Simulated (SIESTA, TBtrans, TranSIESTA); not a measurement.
# 5 layers of Au in Ag(111), on the host's in-plane sites: electron transport, part 3 of 4

How does 5 layers of Au in Ag(111), on the host's in-plane sites carry current as the voltage rises? The current runs along the third cell vector; the first and last atoms are layers of the leads.

SIESTA 5.4.2, TranSIESTA 5.4.2 and TBtrans 5.4.2; LDA, numerical atomic orbitals (SZP), PseudoDojo norm-conserving files converted to PSML; Green functions with half-infinite leads (the session's first sound run).

So far, transmission at the Fermi level: step 4 (transmission at zero bias) 0.777. Also open channels of the lead: step 4 0.824.

## 5. The open system under bias, bias 0.1 V

This step: LDA, numerical atomic orbitals (SZP), PseudoDojo norm-conserving files converted to PSML; open system by non-equilibrium Green functions (TranSIESTA 5.4.2).

The lower lead's level is set to +0.05 eV and the upper one's to -0.05 eV. The run starts from the density of the voltage before, since a large jump in bias often fails to converge.

File DEV.fdf:

```
SystemLabel DEV
NumberOfAtoms 18
NumberOfSpecies 2
%block ChemicalSpeciesLabel
  1 47 Ag
  2 79 Au
%endblock ChemicalSpeciesLabel
LatticeConstant 1.0 Ang
%block LatticeVectors
  2.934493 0.000000 0.000000
  1.467247 2.541346 0.000000
  0.000000 0.000000 43.302106
%endblock LatticeVectors
AtomicCoordinatesFormat Ang
%block AtomicCoordinatesAndAtomicSpecies
  0.000000 0.000000 1.198002 1
  1.467247 0.847115 3.594005 1
  2.934493 1.694230 5.990009 1
  0.000000 0.000000 8.386013 1
  1.467247 0.847115 10.782016 1
  2.934493 1.694230 13.178020 1
  0.000000 0.000000 15.591428 2
  1.467247 0.847115 18.022239 2
  2.934493 1.694230 20.453051 2
  0.000000 0.000000 22.883863 2
  1.467247 0.847115 25.314675 2
  2.934493 1.694230 27.728083 1
  0.000000 0.000000 30.124086 1
  1.467247 0.847115 32.520090 1
  2.934493 1.694230 34.916094 1
  0.000000 0.000000 37.312097 1
  1.467247 0.847115 39.708101 1
  2.934493 1.694230 42.104104 1
%endblock AtomicCoordinatesAndAtomicSpecies
XC.Functional LDA
XC.Authors PW92
PAO.BasisSize SZP
PAO.EnergyShift 0.01 Ry
PAO.SplitNorm 0.15
Mesh.Cutoff 300 Ry
ElectronicTemperature 300 K
Spin non-polarized
MaxSCFIterations 120
SCF.MustConverge true
SCF.DM.Tolerance 0.002
SCF.H.Tolerance 0.03 eV
TS.SCF.DM.Tolerance 0.0001
TS.SCF.H.Tolerance 3.675e-04 Ry
SCF.Mixer.Method Pulay
SCF.Mixer.Weight 0.05
SCF.Mixer.History 4
WriteMullikenPop 1
%block kgrid.MonkhorstPack
  10 0 0 0.0
  0 10 0 0.0
  0 0 2 0.0
%endblock kgrid.MonkhorstPack
%block TS.Elecs
  Left
  Right
%endblock TS.Elecs
%block TS.Elec.Left
  HS ELEC.TSHS
  DM-init bulk
  chemical-potential Left
  semi-inf-direction -A3
  electrode-position 1
  bulk true
  Eta 0.0001 eV
  Out-of-core true
  tbt.Out-of-core false
%endblock TS.Elec.Left
%block TS.Elec.Right
  HS ELEC.TSHS
  DM-init bulk
  chemical-potential Right
  semi-inf-direction +A3
  electrode-position end -1
  bulk true
  Eta 0.0001 eV
  Out-of-core true
  tbt.Out-of-core false
%endblock TS.Elec.Right
%block TS.ChemPots
  Left
  Right
%endblock TS.ChemPots
%block TS.ChemPot.Left
  mu V/2
  contour.eq
    begin
      C-Left
      T-Left
    end
%endblock TS.ChemPot.Left
%block TS.Contour.C-Left
  part circle
  from -130.0 eV + V/2 to -10 kT + V/2
  points 40
  method g-legendre
%endblock TS.Contour.C-Left
%block TS.Contour.T-Left
  part tail
  from prev to inf
  points 10
  method g-fermi
%endblock TS.Contour.T-Left
%block TS.ChemPot.Right
  mu -V/2
  contour.eq
    begin
      C-Right
      T-Right
    end
%endblock TS.ChemPot.Right
%block TS.Contour.C-Right
  part circle
  from -130.0 eV - V/2 to -10 kT - V/2
  points 40
  method g-legendre
%endblock TS.Contour.C-Right
%block TS.Contour.T-Right
  part tail
  from prev to inf
  points 10
  method g-fermi
%endblock TS.Contour.T-Right
TS.Elecs.Neglect.Principal true
TS.Contours.Eq.Pole 2.5 eV
%block TS.Contours.nEq
  neq
%endblock TS.Contours.nEq
%block TS.Contour.nEq.neq
  part line
  from -|V|/2 - 5 kT to |V|/2 + 5 kT
  delta 0.02 eV
  method mid-rule
%endblock TS.Contour.nEq.neq
Diag.ParallelOverK true
SaveElectrostaticPotential true
DM.UseSaveDM true
SolutionMethod transiesta
TS.Voltage 0.1 eV
TS.SCF.dQ.Converge false
TS.Contours.nEq.Eta 0.005 eV
```

On the command line:

```console
OMP_NUM_THREADS=1 mpirun -n 4 siesta DEV.fdf > main.scf0.1.out
```

Output:

```text
[set-up: chosen lines alone; mixer, timer, moment and ruler lines and repeats of a warning are left out throughout]
                           *  WELCOME TO SIESTA  *
reinit: Reading from file DEV.fdf
reinit: System Label: DEV
Semicore shell(s) with  8 electrons included in the valence for Ag
Semicore shell(s) with  8 electrons included in the valence for Au
# WARNING: This information might be incomplete!
siesta: System type = bulk
initatomlists: Number of atoms, orbitals, and projectors:     18   234   359
redata: Spin configuration                          = none
redata: Mesh Cutoff                                 =   300.0000 Ry
redata: Max. number of SCF Iter                     =      120
Total number of electrons:   342.000000
siesta: k-grid: Number of k-points = 116
Electrode: Left has very few k-points in the semi-infinite direction, at least 20 is recommended.
ts: Voltage                                         =    0.1000 Volts
ts: Electronic temperature                          =  300.000000 K
ts: Solution method                                 =    BTD
ts:           >> Electrodes <<
ts: >> Left
ts:   Semi-infinite direction for electrode         = negative wrt. E3
ts:   Chemical shift                                =    0.050000 eV
ts:   Electronic temperature                        =  300.000000 K
ts:   Bulk H, S in electrode region                 =    T
ts: >> Right
ts:   Semi-infinite direction for electrode         = positive wrt. E3
ts:   Chemical shift                                =   -0.050000 eV
ts:   Electronic temperature                        =  300.000000 K
ts:   Bulk H, S in electrode region                 =    T
ts:            >> Residual contour <<
ts:    Number of poles                              =   16
ts:    Number of poles                              =   16
ts:          >> Equilibrium contour <<
ts:         >> non-Equilibrium contour <<
 Left principal cell is perfect!
 Right principal cell is perfect!
Attempting to read DM, EDM from TSDE file... Succeeded...
                     *  WELCOME TO TRANSIESTA  *
InitMesh: MESH = 30 x 30 x 480 = 432000
InitMesh: Mesh cutoff (required, used) =   300.000   339.599 Ry
[...]
transiesta: Charge distribution, target =    342.00000
Total charge                  [Q]  :    341.99863
Device                        [D]  :    227.57893
Left                          [E1] :    56.57868
Left                 / device [C1] :     0.42048
Right                         [E2] :    56.57868
Right                / device [C2] :     0.42053
Other                         [O]  :      0.42132
Excess charge                [dQ]  : -1.37260E-03
ts-q:         D        E1        C1        E2        C2         dQ
ts-q:   227.569    56.579     0.423    56.579     0.418 -0.124E-01
[...]
iscf     Eharris(eV)        E_KS(eV)     FreeEng(eV)     dDmax    Ef(eV) dHmax(eV)
ts-scf:    1   -83083.853073   -83083.973080   -83083.973080  0.001363 -3.775255  2.313550
ts-q:   227.660    56.579     0.439    56.579     0.402  0.798E-01
ts-scf:    2   -83079.557257   -83082.782132   -83082.782132  0.007176 -3.775255 14.990128
ts-q:   227.571    56.579     0.422    56.579     0.419 -0.101E-01
ts-scf:    3   -83083.666958   -83084.014353   -83084.014353  0.007263 -3.775255  0.823282
ts-q:   227.588    56.579     0.422    56.579     0.419  0.824E-02
ts-scf:    4   -83084.139129   -83084.068299   -83084.068299  0.000485 -3.775255  0.504931
ts-q:   227.580    56.579     0.422    56.579     0.419 -0.105E-02
ts-scf:    5   -83083.995201   -83084.038390   -83084.038390  0.000340 -3.775255  0.075488
ts-q:   227.579    56.579     0.422    56.579     0.419 -0.153E-02
ts-scf:    6   -83084.038896   -83084.038982   -83084.038982  0.000151 -3.775255  0.046034
ts-q:   227.579    56.579     0.421    56.579     0.420 -0.137E-02
ts-scf:    7   -83084.035812   -83084.037309   -83084.037309  0.000145 -3.775255  0.083078
ts-q:   227.579    56.579     0.421    56.579     0.420 -0.169E-02
ts-scf:    8   -83084.040156   -83084.038976   -83084.038976  0.000099 -3.775255  0.081540
ts-q:   227.579    56.579     0.421    56.579     0.420 -0.146E-02
ts-scf:    9   -83084.040466   -83084.039615   -83084.039615  0.000035 -3.775255  0.026180
ts-q:   227.579    56.579     0.421    56.579     0.420 -0.149E-02
ts-scf:   10   -83084.039441   -83084.039542   -83084.039542  0.000099 -3.775255  0.008883
ts-q:   227.579    56.579     0.421    56.579     0.420 -0.140E-02
ts-scf:   11   -83084.040486   -83084.039958   -83084.039958  0.000024 -3.775255  0.009649
ts-q:   227.579    56.579     0.421    56.579     0.420 -0.153E-02
ts-scf:   12   -83084.039080   -83084.039605   -83084.039605  0.000017 -3.775255  0.009295
ts-q:   227.579    56.579     0.420    56.579     0.420 -0.139E-02
ts-scf:   13   -83084.040968   -83084.040194   -83084.040194  0.000023 -3.775255  0.005127
ts-q:   227.579    56.579     0.420    56.579     0.420 -0.138E-02
ts-scf:   14   -83084.039762   -83084.039966   -83084.039966  0.000033 -3.775255  0.016579
ts-q:   227.579    56.579     0.420    56.579     0.420 -0.142E-02
ts-scf:   15   -83084.039937   -83084.039981   -83084.039981  0.000021 -3.775255  0.002867
SCF Convergence by DM+H criterion
max |DM_out - DM_in|         :     0.0000205749
max |H_out - H_in|      (eV) :     0.0028670115
     Q(TS) - Q(dev)          :    -0.0014167598
SCF cycle converged after 15 iterations
[...]
siesta: E_KS(eV) =           -74873.5601
[...]
Max    0.263348    constrained
[...]
Max    0.263348    constrained
[...]
transiesta: Charge distribution, target =    342.00000
Total charge                  [Q]  :    341.99858
Device                        [D]  :    227.57905
Left                          [E1] :    56.57868
Left                 / device [C1] :     0.42045
Right                         [E2] :    56.57868
Right                / device [C2] :     0.42040
Other                         [O]  :      0.42132
Excess charge                [dQ]  : -1.41676E-03
[...]
siesta: Final energy (eV):
siesta:  Band Struct. =  -11608.044226
siesta:       Kinetic =   24357.471474
siesta:       Hartree =   16050.948606
siesta:         Edftu =       0.000000
siesta:       Eso     =       0.000000
siesta:    Ext. field =       0.000000
siesta:         Exch. =  -10637.821416
siesta:         Corr. =    -898.524325
siesta:     Bulk bias =       0.000000
siesta:   Exch.-corr. =  -11536.345741
siesta:  Ion-electron =  -58713.340431
siesta:       Ion-ion =  -45032.294055
siesta:       Ekinion =       0.000000
siesta: D3 dispersion =       0.000000
siesta:         Total =  -74873.560148
ts:         E-dN  =       0.047131
ts:     Band Stru =   -7799.454307
ts:       Kinetic =   15771.558269
ts:      Ion-elec =  -58337.907059
ts:         Total =  -83084.039981
siesta:         Fermi =      -3.775255
siesta: Atomic forces (eV/Ang):
siesta:      1    0.000000   -0.000000   -0.017132
siesta:      2   -0.000799   -0.001977    0.003632
siesta:      3   -0.003486   -0.008506   -0.004967
siesta:      4    0.000322    0.000897   -0.044054
siesta:      5    0.000052    0.000056    0.045348
siesta:      6    0.000119    0.000252    0.262187
siesta:      7   -0.000044   -0.000254    0.092312
siesta:      8   -0.000014   -0.000127    0.071060
siesta:      9   -0.000020   -0.000109   -0.005609
siesta:     10   -0.000039    0.000096   -0.076069
siesta:     11    0.000088    0.000347   -0.096810
siesta:     12   -0.000045   -0.000388   -0.263348
siesta:     13   -0.000037   -0.000089   -0.050292
siesta:     14   -0.000020    0.000004    0.001441
siesta:     15   -0.000355   -0.000984   -0.092678
siesta:     16    0.003497    0.008990    0.140265
siesta:     17    0.000796    0.001834    0.006581
siesta:     18    0.000001    0.000001   -0.016078
siesta: ----------------------------------------
siesta:    Tot    0.000014    0.000043   -0.044213
[...]
WARNING: BASIS_ENTHALPY and BASIS_HARRIS_ENTHALPY files are deprecated. They will be removed in future releases.
[...]
Mulliken Atomic Populations:
Atom #   charge [q] valence [e]  Species
     1    -0.000004   19.000004  Ag
     2    -0.000006   19.000006  Ag
     3     0.000446   18.999554  Ag
     4    -0.002680   19.002680  Ag
     5    -0.002384   19.002384  Ag
     6    -0.074927   19.074927  Ag
     7     0.070358   18.929642  Au
     8     0.009033   18.990967  Au
     9     0.001662   18.998338  Au
    10     0.008964   18.991036  Au
    11     0.070463   18.929537  Au
    12    -0.074951   19.074951  Ag
    13    -0.002442   19.002442  Ag
    14    -0.002052   19.002052  Ag
    15    -0.000522   19.000522  Ag
    16     0.000426   18.999574  Ag
    17     0.000037   18.999963  Ag
    18    -0.000004   19.000004  Ag
--------------------
 Total     0.001417
[...]
Job completed
Job completed
```

The job ended after 81 s (4 MPI ranks of Arm Neoverse V1, shared host; peak memory 0.83 GiB).

Numbers from this step:

```
excess charge of the open region : -0.00142 e
```

Electrostatic, planar mean. Table of potential energy less that at 0 V, bias 0.1 V by z:

| z (Å) | potential energy less that at 0 V, bias 0.1 V (eV) |
| --- | --- |
| 0.0 | 0.0500 |
| 2.5 | 0.0505 |
| 5.0 | 0.0509 |
| 7.5 | 0.0318 |
| 10.0 | 0.0107 |
| 12.5 | 0.00464 |
| 15.0 | 0.00144 |
| 17.5 | 0.00500 |
| 20.0 | 0.00289 |
| 22.5 | 1.2e-6 |
| 25.0 | -8.6e-5 |
| 27.5 | -0.00140 |
| 30.0 | -0.00308 |
| 32.5 | -0.0113 |
| 35.0 | -0.0165 |
| 37.5 | -0.0515 |
| 40.0 | -0.0509 |
| 42.5 | -0.0504 |

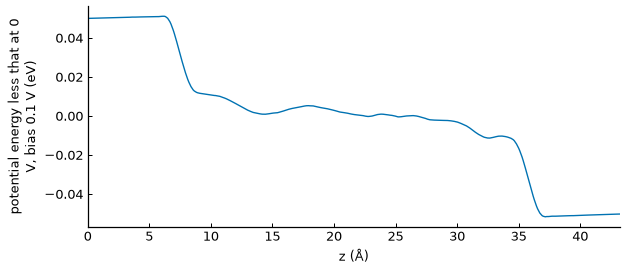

Potential energy less that at 0 V, bias 0.1 V, plotted against z.

The open region is not held to a fixed charge; it ends 0.0014 electron under neutrality, which is small. Over a third of the bias falls in the electrode layers or within 2 Å of them; a longer scattering region was not tried.

## 6. Transmission and current under bias, bias 0.1 V

This step: LDA, numerical atomic orbitals (SZP), PseudoDojo norm-conserving files converted to PSML; open system by non-equilibrium Green functions (TBtrans 5.4.2).

The transmission is formed anew from the Hamiltonian under bias, and the current is its integral weighted by the difference of the leads' Fermi functions.

File TBT.fdf:

```
TS.Voltage 0.1 eV
%block TBT.k
  18 0 0 0.0
  0 18 0 0.0
  0 0 1 0.0
%endblock TBT.k
%block TBT.Contour.line
  from -1.02 eV to 1.02 eV
  delta 0.04 eV
  method mid-rule
%endblock TBT.Contour.line
TBT.T.Bulk true
TBT.DOS.Gf true
TBT.T.Eig 0
TBT.Elecs.Eta 0.0001 eV
%include DEV.fdf
```

On the command line:

```console
OMP_NUM_THREADS=1 mpirun -n 4 tbtrans TBT.fdf > main.tbt0.1.out
```

Output:

```text
[set-up: chosen lines alone; mixer, timer, moment and ruler lines and repeats of a warning are left out throughout]
                           *  WELCOME TO TBtrans  *
reinit: Reading from file TBT.fdf
reinit: System Label: DEV
tbt: Number of transport k-points = 164
tbt: Electronic temperature (reference)             =  300.0000 K
tbt: Voltage                                        =    0.1000 Volts
tbt:           >> Electrodes <<
tbt: >> Left
tbt:   Chemical shift                               =    0.050000 eV
tbt:   Electronic temperature                       =  300.000000 K
tbt:   Electrode self-energy imaginary Eta          =  0.1000E-03 eV
tbt: >> Right
tbt:   Chemical shift                               =   -0.050000 eV
tbt:   Electronic temperature                       =  300.000000 K
tbt:   Electrode self-energy imaginary Eta          =  0.1000E-03 eV
ts:              >> TBtrans contour <<
 Left principal cell is perfect!
 Right principal cell is perfect!
Region (12): [A]-device
  [ 4 -- 15 ]
  [ 1 -- 3 ]
  [ 4 -- 5 ]
  [ 16 -- 18 ]
  [ 14 -- 15 ]
Region (7): [TRI] device region
tbt: [memory] sum of electrode and sparse: 3.101 MB
tbt: Estimated file size of DEV.TBT.nc: 7.571 MB
[...]
Currents (ensure entire Fermi function window):
Left -> Right, V [V] / I [A]: 0.100000     V / 0.300731E-05 A
Left -> Right, V [V] / P [W]: 0.100000     V / -.150176E-06 W
```

Wall time 23 s (4 MPI ranks); peak memory 0.17 GiB.

Numbers from this step:

```yaml
transmission_at_the_fermi_level: 0.7761
current: 6.01e-6 A, both spins
```

One spin; bias 0.1 V. Transmission against energy, zero at the mean Fermi level:

```
energy (eV)  transmission
     -1.000         0.624
     -0.880         0.624
     -0.760         0.647
     -0.640         0.645
     -0.520         0.637
     -0.400         0.634
     -0.280         0.689
     -0.160         0.763
     -0.040         0.777
      0.000         0.776
      0.040         0.777
      0.160         0.776
      0.280         0.772
      0.400         0.754
      0.520         0.767
      0.640         0.753
      0.760         0.777
      0.880         0.843
      1.000         0.846
```

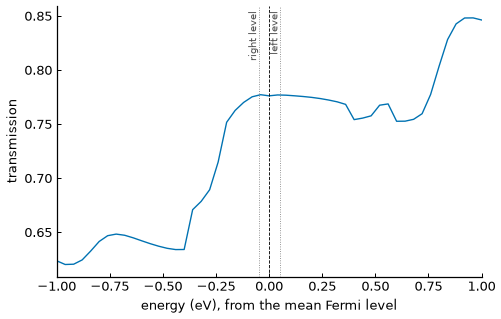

Transmission, plotted against energy.

The current is 6.01 μA for both spins, so I/V is 0.776 G0. TBtrans prints one spin, half of that. By hand: Landauer's sum over the window from -0.05 to 0.05 eV: T at five even points is 0.777, 0.777, 0.776, 0.777, 0.777, Simpson's rule gives a mean of 0.777, and I ≈ 77.48 µS × 0.777 × 0.1 V = 6.02 μA, with sharp Fermi edges.

## 7. Self-consistent junction under bias, bias 0.2 V

This step: LDA, numerical atomic orbitals (SZP), PseudoDojo norm-conserving files converted to PSML; open system by non-equilibrium Green functions (TranSIESTA 5.4.2).

The bias moves on to 0.2 V from the last converged density.

DEV.fdf: that of step 5 with these lines changed.

```diff
@@ -142,3 +142,3 @@
 SolutionMethod transiesta
-TS.Voltage 0.1 eV
+TS.Voltage 0.2 eV
 TS.SCF.dQ.Converge false
```

On the command line:

```console
OMP_NUM_THREADS=1 mpirun -n 4 siesta DEV.fdf > main.scf0.2.out
```

Output:

```text
[...]
initatomlists: Number of atoms, orbitals, and projectors:     18   234   359
siesta: k-grid: Number of k-points = 116
ts: Voltage                                         =    0.2000 Volts
Attempting to read DM, EDM from TSDE file... Succeeded...
InitMesh: MESH = 30 x 30 x 480 = 432000
[...]
iscf     Eharris(eV)        E_KS(eV)     FreeEng(eV)     dDmax    Ef(eV) dHmax(eV)
[...]
ts-scf:   12   -83084.034527   -83084.033448   -83084.033448  0.000046 -3.775255  0.026702
ts-q:   227.580    56.579     0.420    56.579     0.420 -0.137E-02
[...]
ts-scf:   14   -83084.031389   -83084.032372   -83084.032372  0.000038 -3.775255  0.015204
ts-q:   227.580    56.579     0.420    56.579     0.420 -0.148E-02
ts-scf:   15   -83084.032187   -83084.032274   -83084.032274  0.000049 -3.775255  0.002285
[...]
SCF Convergence by DM+H criterion
max |DM_out - DM_in|         :     0.0000491239
max |H_out - H_in|      (eV) :     0.0022853129
     Q(TS) - Q(dev)          :    -0.0014840944
SCF cycle converged after 15 iterations
Total charge                  [Q]  :    341.99852
Excess charge                [dQ]  : -1.48409E-03
siesta:         Total =  -74873.552440
siesta:         Fermi =      -3.775255
Job completed
```

Run time: 82 s. Hardware: 4 MPI ranks; peak memory 0.83 GiB.

Electrostatic, planar mean. The potential energy less that at 0 V, bias 0.2 V by z:

```csv
z (Å),"potential energy less that at 0 V, bias 0.2 V (eV)"
0.0,0.1
2.5,0.0998
5.0,0.0993
7.5,0.0588
10.0,0.0150
12.5,0.00444
15.0,-0.00458
17.5,0.00174
20.0,-0.00178
22.5,-0.00628
25.0,-0.00572
27.5,-0.00669
30.0,-0.0103
32.5,-0.0206
35.0,-0.0347
37.5,-0.101
40.0,-0.101
42.5,-0.100
```

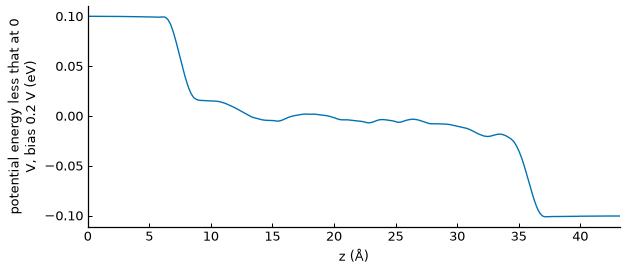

Potential energy less that at 0 V, bias 0.2 V, plotted against z.

The open region is not held to a fixed charge; it ends 0.0015 electron under neutrality, which is small. Over a third of the bias falls in the electrode layers or within 2 Å of them; a longer scattering region was not tried.

## 8. Transmission and current under bias, bias 0.2 V

This step: LDA, numerical atomic orbitals (SZP), PseudoDojo norm-conserving files converted to PSML; open system by non-equilibrium Green functions (TBtrans 5.4.2).

TBT.fdf: that of step 6 with these lines changed.

```diff
@@ -1,2 +1,2 @@
-TS.Voltage 0.1 eV
+TS.Voltage 0.2 eV
 %block TBT.k
```

On the command line:

```console
OMP_NUM_THREADS=1 mpirun -n 4 tbtrans TBT.fdf > main.tbt0.2.out
```

Output:

```text
[set-up: chosen lines alone; mixer, timer, moment and ruler lines and repeats of a warning are left out throughout]
                           *  WELCOME TO TBtrans  *
reinit: Reading from file TBT.fdf
reinit: System Label: DEV
tbt: Number of transport k-points = 164
tbt: Electronic temperature (reference)             =  300.0000 K
tbt: Voltage                                        =    0.2000 Volts
tbt:           >> Electrodes <<
tbt: >> Left
tbt:   Chemical shift                               =    0.100000 eV
[...]
tbt:   Electronic temperature                       =  300.000000 K
tbt:   Electrode self-energy imaginary Eta          =  0.1000E-03 eV
ts:              >> TBtrans contour <<
 Left principal cell is perfect!
 Right principal cell is perfect!
Region (12): [A]-device
  [ 4 -- 15 ]
  [ 1 -- 3 ]
  [ 4 -- 5 ]
  [ 16 -- 18 ]
  [ 14 -- 15 ]
Region (7): [TRI] device region
tbt: [memory] sum of electrode and sparse: 3.101 MB
tbt: Estimated file size of DEV.TBT.nc: 7.571 MB
[...]
Currents (ensure entire Fermi function window):
Left -> Right, V [V] / I [A]: 0.200000     V / 0.600520E-05 A
Left -> Right, V [V] / P [W]: 0.200000     V / -.599257E-06 W
```

The job ended after 23 s (4 MPI ranks; peak memory 0.18 GiB).

One spin; bias 0.2 V. Transmission against energy, zero at the mean Fermi level:

```
energy (eV)  transmission
     -1.000         0.623
     -0.880         0.622
     -0.760         0.647
     -0.640         0.644
     -0.520         0.637
     -0.400         0.634
     -0.280         0.689
     -0.160         0.764
     -0.040         0.775
      0.000         0.777
      0.040         0.777
      0.160         0.775
      0.280         0.773
      0.400         0.754
      0.520         0.756
      0.640         0.753
      0.760         0.771
      0.880         0.841
      1.000         0.843
```

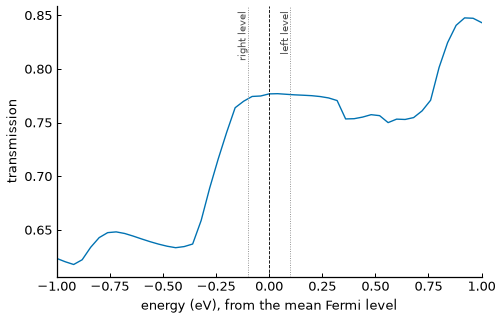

Transmission against energy.

The current is 12.0 μA for both spins, so I/V is 0.775 G0. TBtrans prints one spin, half of that.

[end of part 3 of 4]

[Logs are printed without paths, hosts, clocks, repeated set-up lines and the standing remarks that a program may print on its own settings, such as how far it seeks lower states.]

[Hosts, paths, dates, database ids (printed as entryN), source tags and the programs' standing remarks are cut or masked in the printed files.]

[The hand estimate by Mott's formula is printed only where it lies within 25 % of the full integral.]
